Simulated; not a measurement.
## Molecular dynamics of CH4FNSSi (part 1 of 3)

The run: molecular dynamics of CH4FNSSi. Method and program: RKS PBE-D4/def2-SVP.

It belongs to a series of runs on one base structure; here: dynamics from the highest image of the converged band. Figures and captions count atoms from 1; the log counts them from 0 in places.

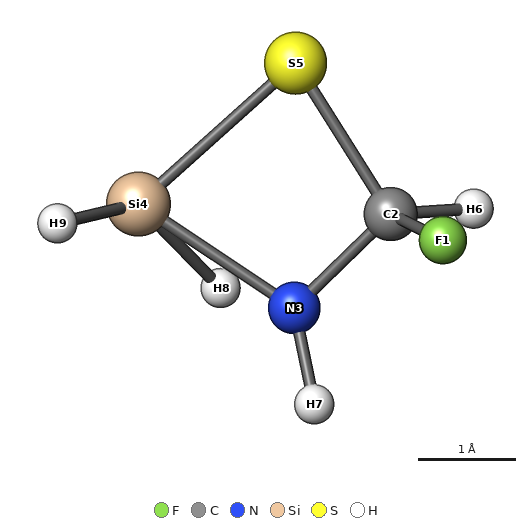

Fig. 1: The structure as given in the input (ball-and-stick view, seen at a tilt; atoms are numbered from 1 in the order of the input).

Input file:
```yaml
crystal:
  periodic: [false, false, false]
  atoms:
    - { symbol: F, position_ang: [0.251794, 1.978192, 0.581224] }
    - { symbol: C, position_ang: [0.210046, 0.971427, -0.372801] }
    - { symbol: "N", position_ang: [0.682473, -0.267809, 0.177451] }
    - { symbol: Si, position_ang: [-0.904686, -1.386043, 0.10152] }
    - { symbol: S, position_ang: [-1.52219, 0.531001, -0.847291] }
    - { symbol: H, position_ang: [0.788778, 1.347394, -1.246447] }
    - { symbol: H, position_ang: [1.55972, -0.280237, 0.712486] }
    - { symbol: H, position_ang: [0.567548, -1.436648, -0.608194] }
    - { symbol: H, position_ang: [-1.544984, -1.503675, 1.484951] }
basis:
  gaussian: { orbitals: def2-SVP }
hamiltonian:
  xc: pbe
  dispersion: d4
md:
  timestep: 0.5
  n_steps: 200
  ensemble: nve
  temperature: 300.0
  initial_velocities: maxwell_boltzmann
  seed: 6415
```

Run on 2 threads of AMD EPYC (Zen 5), 16 GiB of memory available, shared host.

Launch command:
```bash
dft run input.yaml --threads 2 --pin off --max-ram 3072MiB --backend cpu --events-out ev --progress --plain --runs-dir out
```

The program's output:
```
Engine: dft, x86_64-unknown-linux-gnu
Functional definition: PBE
  parameter kappa = 0.804
  parameter beta = 0.06672455060314922
  exchange = pbe_x(kappa = kappa, mu = beta*pi^2/3)
  correlation = pbe_c(beta = beta)
1111 factors; their error is unknown
mean field evaluation 1: about -23988.8672 eV, gradient 5.6e1 eV
mean field evaluation 2: about -23943.7051 eV, gradient 1.3e2 eV
mean field evaluation 4: about -23995.0512 eV, gradient 1.5e1 eV
mean field evaluation 8: about -23995.6801 eV, gradient 1.1e-1 eV
mean field evaluation 16: about -23995.5932 eV, gradient 3.4e-3 eV
mean field -23995.59323532 eV, -881.8217866007 hartree, gradient 3.5e-5 eV, S^2 0.000000; 0 other end points of the search recorded, 0 dependent functions left out
the calculation of the forces begins
reference -23995.59326576 eV, -881.8217877194 hartree; 28, 28 occupied and 70, 70 virtual orbitals, 1111 factors
md step     0: t =     0.00 fs  T =   300.0 K  F+E_penalty+E_count = -23995.82680543 eV  E_kin = 0.271446 eV  conserved = -23995.55535943 eV  (31 SCF iters)
these checks for a lower state are left out or cut short: starts, cluster_reference, orbital_swaps, neighbouring_geometries, increment
1111 factors; their error is unknown
mean field -23995.58422031 eV, -881.8214553052 hartree, gradient 8.2e-6 eV, S^2 0.000000; 0 other end points of the search recorded, 0 dependent functions left out
the calculation of the forces begins
reference -23995.58425082 eV, -881.8214564264 hartree; 28, 28 occupied and 70, 70 virtual orbitals, 1111 factors
md step     1: t =     0.50 fs  T =   290.3 K  F+E_penalty+E_count = -23995.81790356 eV  E_kin = 0.262667 eV  conserved = -23995.55523610 eV  (33 SCF iters)
[... from here on the SCF iterations and repeated set-up lines of each step are left out, up to the last step ...]
md step     2: t =     1.00 fs  T =   263.8 K  F+E_penalty+E_count = -23995.79349591 eV  E_kin = 0.238691 eV  conserved = -23995.55480443 eV  (33 SCF iters)
md step     3: t =     1.50 fs  T =   228.0 K  F+E_penalty+E_count = -23995.76049208 eV  E_kin = 0.206303 eV  conserved = -23995.55418925 eV  (33 SCF iters)
md step     4: t =     2.00 fs  T =   193.4 K  F+E_penalty+E_count = -23995.72856849 eV  E_kin = 0.174959 eV  conserved = -23995.55360899 eV  (33 SCF iters)
md step     5: t =     2.50 fs  T =   169.6 K  F+E_penalty+E_count = -23995.70677333 eV  E_kin = 0.153482 eV  conserved = -23995.55329105 eV  (33 SCF iters)
md step     6: t =     3.00 fs  T =   162.2 K  F+E_penalty+E_count = -23995.70007200 eV  E_kin = 0.146725 eV  conserved = -23995.55334723 eV  (33 SCF iters)
md step     7: t =     3.50 fs  T =   170.1 K  F+E_penalty+E_count = -23995.70765858 eV  E_kin = 0.153952 eV  conserved = -23995.55370679 eV  (33 SCF iters)
md step     8: t =     4.00 fs  T =   187.7 K  F+E_penalty+E_count = -23995.72399226 eV  E_kin = 0.169822 eV  conserved = -23995.55417032 eV  (33 SCF iters)
md step     9: t =     4.50 fs  T =   207.0 K  F+E_penalty+E_count = -23995.74181050 eV  E_kin = 0.187284 eV  conserved = -23995.55452634 eV  (32 SCF iters)
md step    10: t =     5.00 fs  T =   221.9 K  F+E_penalty+E_count = -23995.75540008 eV  E_kin = 0.200759 eV  conserved = -23995.55464139 eV  (32 SCF iters)
md step    11: t =     5.50 fs  T =   230.2 K  F+E_penalty+E_count = -23995.76275955 eV  E_kin = 0.208279 eV  conserved = -23995.55448043 eV  (32 SCF iters)
md step    12: t =     6.00 fs  T =   234.4 K  F+E_penalty+E_count = -23995.76621995 eV  E_kin = 0.212122 eV  conserved = -23995.55409767 eV  (32 SCF iters)
md step    13: t =     6.50 fs  T =   240.9 K  F+E_penalty+E_count = -23995.77163197 eV  E_kin = 0.218015 eV  conserved = -23995.55361686 eV  (31 SCF iters)
md step    14: t =     7.00 fs  T =   257.8 K  F+E_penalty+E_count = -23995.78643738 eV  E_kin = 0.233239 eV  conserved = -23995.55319850 eV  (31 SCF iters)
md step    15: t =     7.50 fs  T =   292.0 K  F+E_penalty+E_count = -23995.81719662 eV  E_kin = 0.264215 eV  conserved = -23995.55298154 eV  (31 SCF iters)
md step    16: t =     8.00 fs  T =   347.5 K  F+E_penalty+E_count = -23995.86746986 eV  E_kin = 0.314433 eV  conserved = -23995.55303662 eV  (30 SCF iters)
md step    17: t =     8.50 fs  T =   423.7 K  F+E_penalty+E_count = -23995.93677680 eV  E_kin = 0.383407 eV  conserved = -23995.55336962 eV  (29 SCF iters, 3 dispersion substeps)
md step    18: t =     9.00 fs  T =   515.6 K  F+E_penalty+E_count = -23996.02054315 eV  E_kin = 0.466560 eV  conserved = -23995.55398279 eV  (30 SCF iters, 3 dispersion substeps)
md step    19: t =     9.50 fs  T =   613.7 K  F+E_penalty+E_count = -23996.11023522 eV  E_kin = 0.555328 eV  conserved = -23995.55490683 eV  (30 SCF iters, 3 dispersion substeps)
md step    20: t =    10.00 fs  T =   704.2 K  F+E_penalty+E_count = -23996.19329924 eV  E_kin = 0.637191 eV  conserved = -23995.55610775 eV  (30 SCF iters, 3 dispersion substeps)
md step    21: t =    10.50 fs  T =   770.4 K  F+E_penalty+E_count = -23996.25432663 eV  E_kin = 0.697080 eV  conserved = -23995.55724629 eV  (30 SCF iters, 3 dispersion substeps)
md step    22: t =    11.00 fs  T =   799.2 K  F+E_penalty+E_count = -23996.28062700 eV  E_kin = 0.723125 eV  conserved = -23995.55750193 eV  (30 SCF iters, 3 dispersion substeps)
md step    23: t =    11.50 fs  T =   793.3 K  F+E_penalty+E_count = -23996.27382667 eV  E_kin = 0.717831 eV  conserved = -23995.55599616 eV  (30 SCF iters, 3 dispersion substeps)
md step    24: t =    12.00 fs  T =   781.8 K  F+E_penalty+E_count = -23996.26048329 eV  E_kin = 0.707365 eV  conserved = -23995.55311843 eV  (30 SCF iters, 3 dispersion substeps)
md step    25: t =    12.50 fs  T =   809.8 K  F+E_penalty+E_count = -23996.28398730 eV  E_kin = 0.732737 eV  conserved = -23995.55125070 eV  (30 SCF iters, 3 dispersion substeps)
md step    26: t =    13.00 fs  T =   904.5 K  F+E_penalty+E_count = -23996.37090973 eV  E_kin = 0.818401 eV  conserved = -23995.55250913 eV  (29 SCF iters, 3 dispersion substeps)
md step    27: t =    13.50 fs  T =  1046.9 K  F+E_penalty+E_count = -23996.50312778 eV  E_kin = 0.947238 eV  conserved = -23995.55589005 eV  (30 SCF iters, 3 dispersion substeps)
md step    28: t =    14.00 fs  T =  1185.8 K  F+E_penalty+E_count = -23996.63161867 eV  E_kin = 1.072967 eV  conserved = -23995.55865140 eV  (30 SCF iters, 3 dispersion substeps)
md step    29: t =    14.50 fs  T =  1276.4 K  F+E_penalty+E_count = -23996.71432730 eV  E_kin = 1.154884 eV  conserved = -23995.55944351 eV  (30 SCF iters, 3 dispersion substeps)
md step    30: t =    15.00 fs  T =  1302.1 K  F+E_penalty+E_count = -23996.73687606 eV  E_kin = 1.178192 eV  conserved = -23995.55868375 eV  (30 SCF iters, 3 dispersion substeps)
md step    31: t =    15.50 fs  T =  1272.3 K  F+E_penalty+E_count = -23996.70846801 eV  E_kin = 1.151211 eV  conserved = -23995.55725682 eV  (30 SCF iters, 3 dispersion substeps)
md step    32: t =    16.00 fs  T =  1208.8 K  F+E_penalty+E_count = -23996.64951717 eV  E_kin = 1.093742 eV  conserved = -23995.55577565 eV  (30 SCF iters, 3 dispersion substeps)
md step    33: t =    16.50 fs  T =  1135.8 K  F+E_penalty+E_count = -23996.58221667 eV  E_kin = 1.027669 eV  conserved = -23995.55454774 eV  (30 SCF iters, 3 dispersion substeps)
md step    34: t =    17.00 fs  T =  1074.0 K  F+E_penalty+E_count = -23996.52544569 eV  E_kin = 0.971744 eV  conserved = -23995.55370206 eV  (30 SCF iters, 3 dispersion substeps)
md step    35: t =    17.50 fs  T =  1038.0 K  F+E_penalty+E_count = -23996.49249942 eV  E_kin = 0.939246 eV  conserved = -23995.55325312 eV  (30 SCF iters, 3 dispersion substeps)
md step    36: t =    18.00 fs  T =  1036.1 K  F+E_penalty+E_count = -23996.49066666 eV  E_kin = 0.937526 eV  conserved = -23995.55314021 eV  (30 SCF iters, 3 dispersion substeps)
md step    37: t =    18.50 fs  T =  1070.6 K  F+E_penalty+E_count = -23996.52199109 eV  E_kin = 0.968699 eV  conserved = -23995.55329223 eV  (30 SCF iters, 3 dispersion substeps)
md step    38: t =    19.00 fs  T =  1138.9 K  F+E_penalty+E_count = -23996.58423449 eV  E_kin = 1.030537 eV  conserved = -23995.55369778 eV  (30 SCF iters, 3 dispersion substeps)
md step    39: t =    19.50 fs  T =  1234.1 K  F+E_penalty+E_count = -23996.67103307 eV  E_kin = 1.116602 eV  conserved = -23995.55443102 eV  (30 SCF iters, 3 dispersion substeps)
md step    40: t =    20.00 fs  T =  1343.1 K  F+E_penalty+E_count = -23996.77089954 eV  E_kin = 1.215291 eV  conserved = -23995.55560809 eV  (29 SCF iters, 3 dispersion substeps)
md step    41: t =    20.50 fs  T =  1446.2 K  F+E_penalty+E_count = -23996.86582325 eV  E_kin = 1.308579 eV  conserved = -23995.55724399 eV  (30 SCF iters, 3 dispersion substeps)
md step    42: t =    21.00 fs  T =  1517.1 K  F+E_penalty+E_count = -23996.93169055 eV  E_kin = 1.372699 eV  conserved = -23995.55899169 eV  (30 SCF iters, 3 dispersion substeps)
md step    43: t =    21.50 fs  T =  1530.1 K  F+E_penalty+E_count = -23996.94431048 eV  E_kin = 1.384433 eV  conserved = -23995.55987703 eV  (30 SCF iters, 3 dispersion substeps)
md step    44: t =    22.00 fs  T =  1476.2 K  F+E_penalty+E_count = -23996.89425476 eV  E_kin = 1.335711 eV  conserved = -23995.55854357 eV  (30 SCF iters, 3 dispersion substeps)
md step    45: t =    22.50 fs  T =  1382.2 K  F+E_penalty+E_count = -23996.80537205 eV  E_kin = 1.250613 eV  conserved = -23995.55475891 eV  (30 SCF iters, 3 dispersion substeps)
md step    46: t =    23.00 fs  T =  1308.5 K  F+E_penalty+E_count = -23996.73506510 eV  E_kin = 1.183942 eV  conserved = -23995.55112314 eV  (30 SCF iters, 3 dispersion substeps)
md step    47: t =    23.50 fs  T =  1309.4 K  F+E_penalty+E_count = -23996.73590084 eV  E_kin = 1.184727 eV  conserved = -23995.55117401 eV  (30 SCF iters, 3 dispersion substeps)
md step    48: t =    24.00 fs  T =  1384.3 K  F+E_penalty+E_count = -23996.80730663 eV  E_kin = 1.252585 eV  conserved = -23995.55472119 eV  (30 SCF iters, 3 dispersion substeps)
md step    49: t =    24.50 fs  T =  1480.4 K  F+E_penalty+E_count = -23996.89773425 eV  E_kin = 1.339517 eV  conserved = -23995.55821719 eV  (30 SCF iters, 3 dispersion substeps)
md step    50: t =    25.00 fs  T =  1540.2 K  F+E_penalty+E_count = -23996.95305159 eV  E_kin = 1.393644 eV  conserved = -23995.55940744 eV  (30 SCF iters, 3 dispersion substeps)
md step    51: t =    25.50 fs  T =  1538.5 K  F+E_penalty+E_count = -23996.95071811 eV  E_kin = 1.392060 eV  conserved = -23995.55865827 eV  (31 SCF iters, 3 dispersion substeps)
md step    52: t =    26.00 fs  T =  1481.6 K  F+E_penalty+E_count = -23996.89774802 eV  E_kin = 1.340566 eV  conserved = -23995.55718171 eV  (31 SCF iters, 3 dispersion substeps)
md step    53: t =    26.50 fs  T =  1390.7 K  F+E_penalty+E_count = -23996.81411417 eV  E_kin = 1.258335 eV  conserved = -23995.55577906 eV  (31 SCF iters, 3 dispersion substeps)
md step    54: t =    27.00 fs  T =  1288.2 K  F+E_penalty+E_count = -23996.72034577 eV  E_kin = 1.165606 eV  conserved = -23995.55473970 eV  (31 SCF iters, 3 dispersion substeps)
md step    55: t =    27.50 fs  T =  1191.8 K  F+E_penalty+E_count = -23996.63241851 eV  E_kin = 1.078341 eV  conserved = -23995.55407798 eV  (31 SCF iters, 3 dispersion substeps)
md step    56: t =    28.00 fs  T =  1113.2 K  F+E_penalty+E_count = -23996.56099541 eV  E_kin = 1.007285 eV  conserved = -23995.55371036 eV  (30 SCF iters, 3 dispersion substeps)
md step    57: t =    28.50 fs  T =  1059.7 K  F+E_penalty+E_count = -23996.51236611 eV  E_kin = 0.958814 eV  conserved = -23995.55355230 eV  (30 SCF iters, 3 dispersion substeps)
md step    58: t =    29.00 fs  T =  1034.3 K  F+E_penalty+E_count = -23996.48948184 eV  E_kin = 0.935890 eV  conserved = -23995.55359157 eV  (30 SCF iters, 3 dispersion substeps)
md step    59: t =    29.50 fs  T =  1036.8 K  F+E_penalty+E_count = -23996.49200984 eV  E_kin = 0.938093 eV  conserved = -23995.55391720 eV  (31 SCF iters, 3 dispersion substeps)
md step    60: t =    30.00 fs  T =  1061.4 K  F+E_penalty+E_count = -23996.51504043 eV  E_kin = 0.960364 eV  conserved = -23995.55467660 eV  (30 SCF iters, 3 dispersion substeps)
md step    61: t =    30.50 fs  T =  1095.4 K  F+E_penalty+E_count = -23996.54712621 eV  E_kin = 0.991168 eV  conserved = -23995.55595839 eV  (31 SCF iters, 3 dispersion substeps)
md step    62: t =    31.00 fs  T =  1118.4 K  F+E_penalty+E_count = -23996.56950316 eV  E_kin = 1.011926 eV  conserved = -23995.55757764 eV  (31 SCF iters, 3 dispersion substeps)
md step    63: t =    31.50 fs  T =  1106.2 K  F+E_penalty+E_count = -23996.55971828 eV  E_kin = 1.000919 eV  conserved = -23995.55879912 eV  (31 SCF iters, 3 dispersion substeps)
md step    64: t =    32.00 fs  T =  1044.3 K  F+E_penalty+E_count = -23996.50327773 eV  E_kin = 0.944922 eV  conserved = -23995.55835577 eV  (31 SCF iters, 3 dispersion substeps)
md step    65: t =    32.50 fs  T =   946.1 K  F+E_penalty+E_count = -23996.41161132 eV  E_kin = 0.856089 eV  conserved = -23995.55552280 eV  (31 SCF iters, 3 dispersion substeps)
md step    66: t =    33.00 fs  T =   859.6 K  F+E_penalty+E_count = -23996.32975825 eV  E_kin = 0.777770 eV  conserved = -23995.55198873 eV  (31 SCF iters, 3 dispersion substeps)
md step    67: t =    33.50 fs  T =   838.1 K  F+E_penalty+E_count = -23996.30966976 eV  E_kin = 0.758368 eV  conserved = -23995.55130199 eV  (31 SCF iters, 3 dispersion substeps)
md step    68: t =    34.00 fs  T =   891.2 K  F+E_penalty+E_count = -23996.36081937 eV  E_kin = 0.806370 eV  conserved = -23995.55444910 eV  (30 SCF iters, 3 dispersion substeps)
md step    69: t =    34.50 fs  T =   971.2 K  F+E_penalty+E_count = -23996.43704168 eV  E_kin = 0.878761 eV  conserved = -23995.55828055 eV  (30 SCF iters, 3 dispersion substeps)
md step    70: t =    35.00 fs  T =  1016.6 K  F+E_penalty+E_count = -23996.47960579 eV  E_kin = 0.919864 eV  conserved = -23995.55974179 eV  (31 SCF iters, 3 dispersion substeps)
md step    71: t =    35.50 fs  T =   998.2 K  F+E_penalty+E_count = -23996.46189080 eV  E_kin = 0.903231 eV  conserved = -23995.55865948 eV  (30 SCF iters, 3 dispersion substeps)
md step    72: t =    36.00 fs  T =   926.9 K  F+E_penalty+E_count = -23996.39518049 eV  E_kin = 0.838671 eV  conserved = -23995.55650913 eV  (30 SCF iters, 3 dispersion substeps)
md step    73: t =    36.50 fs  T =   833.5 K  F+E_penalty+E_count = -23996.30879471 eV  E_kin = 0.754150 eV  conserved = -23995.55464469 eV  (30 SCF iters, 3 dispersion substeps)
md step    74: t =    37.00 fs  T =   747.3 K  F+E_penalty+E_count = -23996.22981880 eV  E_kin = 0.676164 eV  conserved = -23995.55365494 eV  (30 SCF iters, 3 dispersion substeps)
md step    75: t =    37.50 fs  T =   685.2 K  F+E_penalty+E_count = -23996.17340312 eV  E_kin = 0.619948 eV  conserved = -23995.55345498 eV  (30 SCF iters, 3 dispersion substeps)
md step    76: t =    38.00 fs  T =   651.5 K  F+E_penalty+E_count = -23996.14314841 eV  E_kin = 0.589501 eV  conserved = -23995.55364703 eV  (30 SCF iters, 3 dispersion substeps)
md step    77: t =    38.50 fs  T =   643.9 K  F+E_penalty+E_count = -23996.13648367 eV  E_kin = 0.582595 eV  conserved = -23995.55388915 eV  (30 SCF iters, 3 dispersion substeps)
md step    78: t =    39.00 fs  T =   658.1 K  F+E_penalty+E_count = -23996.14959349 eV  E_kin = 0.595500 eV  conserved = -23995.55409344 eV  (30 SCF iters, 3 dispersion substeps)
md step    79: t =    39.50 fs  T =   690.1 K  F+E_penalty+E_count = -23996.17885881 eV  E_kin = 0.624450 eV  conserved = -23995.55440855 eV  (30 SCF iters, 3 dispersion substeps)
md step    80: t =    40.00 fs  T =   733.7 K  F+E_penalty+E_count = -23996.21890467 eV  E_kin = 0.663827 eV  conserved = -23995.55507815 eV  (33 SCF iters, 3 dispersion substeps)
md step    81: t =    40.50 fs  T =   777.1 K  F+E_penalty+E_count = -23996.25936291 eV  E_kin = 0.703121 eV  conserved = -23995.55624188 eV  (30 SCF iters, 3 dispersion substeps)
md step    82: t =    41.00 fs  T =   802.1 K  F+E_penalty+E_count = -23996.28343825 eV  E_kin = 0.725758 eV  conserved = -23995.55768018 eV  (31 SCF iters, 3 dispersion substeps)
md step    83: t =    41.50 fs  T =   788.6 K  F+E_penalty+E_count = -23996.27209455 eV  E_kin = 0.713534 eV  conserved = -23995.55856016 eV  (31 SCF iters, 3 dispersion substeps)
md step    84: t =    42.00 fs  T =   728.8 K  F+E_penalty+E_count = -23996.21699599 eV  E_kin = 0.659392 eV  conserved = -23995.55760379 eV  (31 SCF iters, 3 dispersion substeps)
md step    85: t =    42.50 fs  T =   645.1 K  F+E_penalty+E_count = -23996.13814340 eV  E_kin = 0.583736 eV  conserved = -23995.55440718 eV  (32 SCF iters, 3 dispersion substeps)
md step    86: t =    43.00 fs  T =   591.5 K  F+E_penalty+E_count = -23996.08637583 eV  E_kin = 0.535175 eV  conserved = -23995.55120065 eV  (32 SCF iters, 3 dispersion substeps)
md step    87: t =    43.50 fs  T =   616.2 K  F+E_penalty+E_count = -23996.10905022 eV  E_kin = 0.557561 eV  conserved = -23995.55148951 eV  (31 SCF iters, 3 dispersion substeps)
```

The PBE-D4/def2-SVP dynamics run behind this (9 atoms in its input) took 2 min on 2 threads of AMD EPYC 9R45 (Zen 5). The machine was shared with other jobs. The program was a development build.
